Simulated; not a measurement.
## Run report: WTe$_{2}$H, geometry relaxation (part 1 of 4)

The run: geometry relaxation of WTe$_{2}$H (slab, 4 atoms in the cell). Method and program: DFT PBE+D3(BJ), scalar-relativistic, plane waves, PAW, PAW set soft_1, spin-polarised.

The input holds or restrains some coordinates. Forces given for the steps count only the free coordinates.

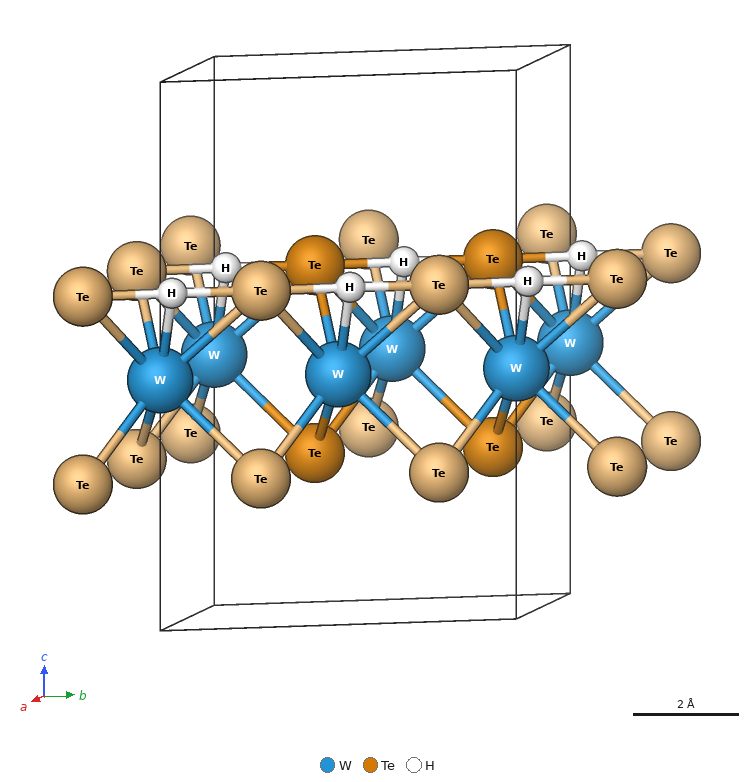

The structure as given in the input (ball-and-stick view of the 1 × 2 repeat of the cell, with the vacuum cut short, seen slightly off an axis; neighbours outside the cell are drawn fainter). An atom can appear more than once, as a periodic image. Near neighbours in the periodic cell (some may lie outside the picture): W has 1 H at 2.09 Å and 6 Te at 2.73 Å; Te has 2 H at 1.75 Å and 3 W at 2.73 Å; Te has 3 W at 2.73 Å; H has 2 Te at 1.75 Å and 1 W at 2.09 Å.

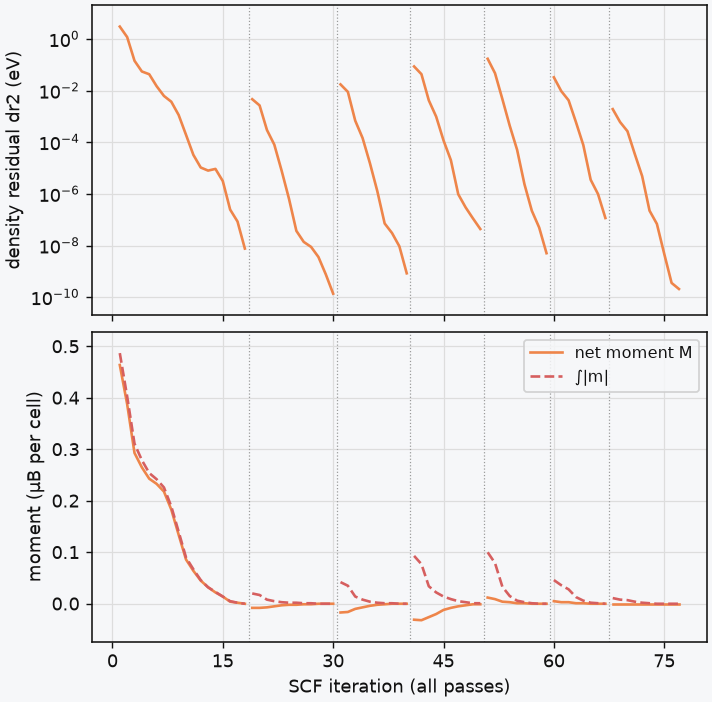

Convergence of the self-consistent field: density residual dr2 and magnetic moment against the SCF iteration. The dotted lines part the SCF passes of the relaxation: geometry steps, rejected trials and re-solves on a re-selected basis. The 7 passes take 8 to 18 iterations each, 77 in all. The net moment goes from 0.5 to 0.0 μB per cell, and ∫|m| falls to zero.

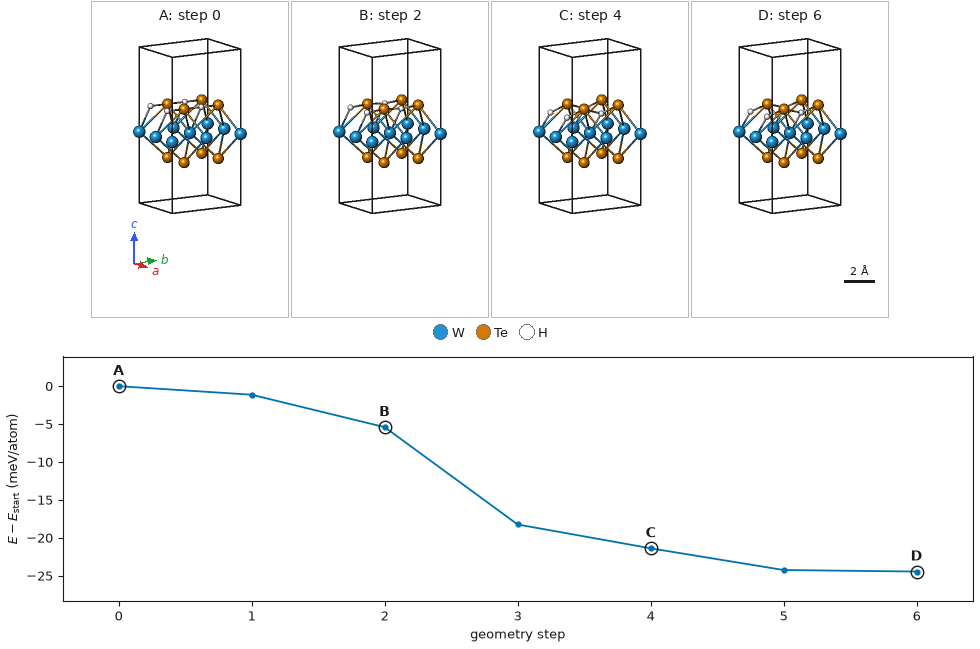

Frames of the restrained relaxation (ball-and-stick view of the 2 × 2 repeat of the cell, with the vacuum cut short, seen slightly off an axis) above the curves, on which the letters mark them (the first geometry is step 0 here and step 1 in the log).

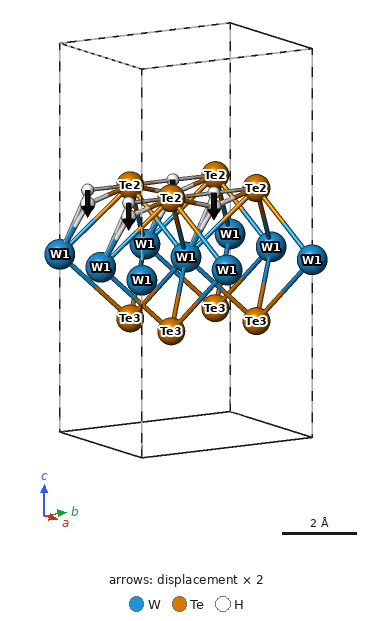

Start (faint) and end (solid) with the displacements as black arrows, magnified 2 times (ball-and-stick view of the 2 × 2 repeat of the cell, with the vacuum cut short, seen slightly off an axis). After 6 geometry steps the energy has fallen by 24.4 meV per atom. The largest force component goes from 0.086 to 0.0079 eV/Å. H4 moves most: 0.38 Å. W and Te stay in place. The lattice vectors keep their values. Among the contacts that change: W1–H4 2.095 → 1.769 Å, Te2–H4 1.755 → 1.794 Å. Among the angles that change: Te2–H4–Te2 179.4° → 155.9°, H4–Te2–H4 179.4° → 155.9°, W1–Te2–H4 130.3° → 119.3°. (Atoms are counted from 1 in the order of the input.)

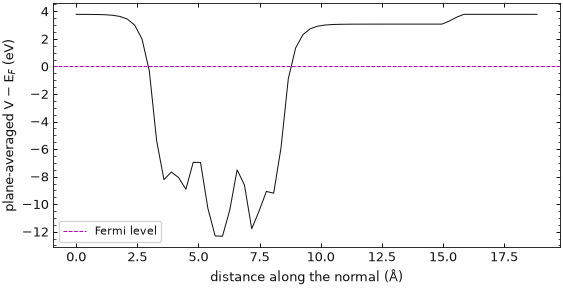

Plane average of the electrostatic potential energy of an electron across the cell, from the Fermi level. The vacuum level lies 3.07 eV above the Fermi level on the upper side and 3.78 eV on the lower.

These pictures come from the run below.

## Input
```yaml
crystal:
  lattice:
    - [3.5098389235, 0.0, 0.0]
    - [-1.7549194617, 3.0396096709, 0.0]
    - [0.0, 0.0, 19.1482053312]
  atoms:
    - { symbol: W, position: [0.0, 0.0, 0.3041591922] }
    - { symbol: Te, position: [0.3333333333, 0.6666666667, 0.3994215227] }
    - { symbol: Te, position: [0.3333333333, 0.6666666667, 0.2088968617] }
    - { symbol: H, position: [0.3333333333, 1.1666666667, 0.3998986883], spin: 1.0 }
basis:
  ecutwfc: 420
kpoints:
  mp_grid: { grid: [9, 9, 1] }
hamiltonian:
  xc: pbe
  pseudopotentials: { kind: paw, paw: { folder: soft_1 } }
  dispersion: d3bj
scf:
  occupations: { method: gaussian, width: 0.05 }
output:
  forces: true
  eigenvalues: true
  populations: true
magnetization:
  spin_polarized: true
relax:
  adjacent_minimum: "off"
  f_tol: 0.025
  max_steps: 16
  constraints: [{ sites: [0, 1, 2] }, { sites: [3], fix: xy }]
efield:
  axis: 3
  dipole_correction: true
  ramp_width: 0.04
```

Launch command:
```bash
dft run input.yaml --threads 1 --pin off --max-ram 3072MiB --backend cpu --events-out ev --progress --plain --runs-dir out
```

## The program's output
```
Engine: dft, x86_64-unknown-linux-gnu
Pseudopotentials: kind: paw
Pseudopotential: W, paw, valence charge 14, recommended cutoff 420 eV (normal), [file]
Pseudopotential: Te, paw, valence charge 16, recommended cutoff 420 eV (normal), [file]
Pseudopotential: H, paw, valence charge 1, recommended cutoff 420 eV (normal), [file]
Functional definition: PBE
  parameter kappa = 0.804
  parameter beta = 0.06672455060314922
  exchange = pbe_x(kappa = kappa, mu = beta*pi^2/3)
  correlation = pbe_c(beta = beta)
Crystal: 4 atoms, lattice volume = 204.283 Å³
Basis set: ecut = 420 eV, 3969 PW (Γ), exchange–correlation on 48×48×256 points (8 copies of the dense FFT grid, shifted against one another)
Bands: 29, of which v1, the nominal top of the filled ones, is band 24 counted from 1 (23 counted from 0)
Symmetry: 2 space group operations
k-points: 25 of 81 (time reversal used)
Non-local potential: W, projectors of the file, l = 0: 3, l = 1: 2, l = 2: 2, l = 3: 1
Non-local potential: Te, projectors of the file, l = 0: 2, l = 1: 2, l = 2: 2, l = 3: 1
Non-local potential: H, projectors of the file, l = 0: 2, l = 1: 1
PAW form: soft (Blöchl's): semilocal exchange-correlation on the pseudo side does not see the compensation charge
PAW one-centre angular grid: W, 590 points (default); XC on 64 Gauss nodes
PAW one-centre angular grid: Te, 590 points (default); XC on 64 Gauss nodes
PAW one-centre angular grid: H, 110 points (default); XC on 64 Gauss nodes
Initial density: superposition of atomic densities (neutral atoms: chi_scale 0, normalization atom)
Starting moments: Σ|m| = 1 μB on 1 of 4 sites
Initial wavefunctions: pseudopotential atomic-orbital guess
Functional: x = pbe(κ = 0.804, μ = 0.2195149727645171), c = pbe(β = 0.06672455060314922)
```

The PBE+D3(BJ) relaxation behind this (4 atoms in its input) took 81 s of wall time on one thread of AMD EPYC 9R45 (Zen 5), with a peak memory of 0.62 GiB. The host was shared, and the program was a development build.
